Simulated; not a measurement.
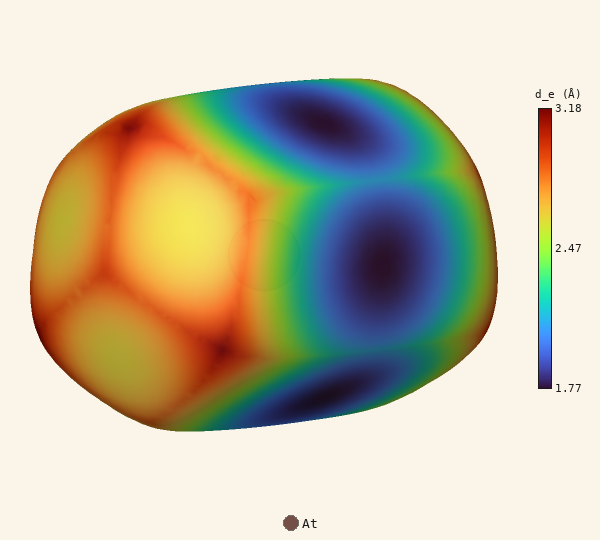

Hirshfeld surface computed for one At atom in At (P6_3/mmc), coloured by d_e.

The surface is where the fragment's share of the procrystal density (the sum of the densities of spherically averaged neutral Hartree-Fock atoms) equals one half. d_i and d_e are the distances from the surface to the nearest nucleus inside and outside. From Rb on the atoms have core potentials, so only their outer electrons count.

Source of the atomic positions: coordinates from a relaxation at fixed volume with the program, DFT r2SCAN, scalar-relativistic, plane waves, PAW; the starting structure was generated, so it need not be a known form of this composition.

```
At
1.0
     3.53415    0.00000    0.00000
    -1.76707    3.06066    0.00000
     0.00000    0.00000    9.59156
At
2
Direct
  0.33333 0.66667 0.75000
  0.66667 0.33333 0.25000
```

Question: What is the shortest distance from the fragment to an atom outside it?

Answer: At–At, 3.53 Å.

Question: How is the surface shared among contacts (nearest atom inside ··· nearest atom outside)?

Answer: At···At 100 %. The surface faces 12 neighbours with more than 2 % of its area each: 12 At.

Question: Give the size and shape of the surface.

Answer: It encloses about 46.7 Å³, has an area of about 66 Å² and a globularity of 0.94 (1 for a sphere).

A run of the r2SCAN fixed-volume relaxation behind this (2 atoms in its input) took 1.8 min of wall time on 2 threads of Arm Neoverse N1, with a peak memory of 0.93 GiB. The command was `dft run input.yaml --threads 2 --pin off --max-ram 3072MiB --backend cpu --events-out ev --progress --plain --runs-dir out`. The host was shared, so the time is rough. The program was a development build.
